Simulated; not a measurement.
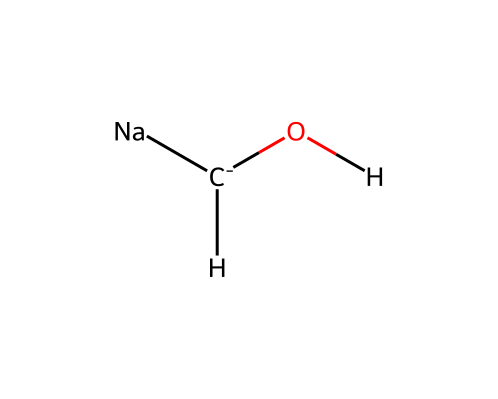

Figure made from data computed with an electronic-structure code.

Skeletal drawing of a molecule. Charge −1, singlet.

> Give its SMILES.

O[CH-][Na]

> Give the formula, hydrogens included.

CH2NaO, charge -1.

> An optimisation with PBE0-D4/def2-TZVPD gave a structure of which point group?

C1.

The PBE0-D4/def2-TZVPD relaxation behind this (5 atoms in its input) took 27 s (wall time) on 2 threads of Intel Xeon Platinum 8259CL. The host was shared with other jobs. The program was a development build.
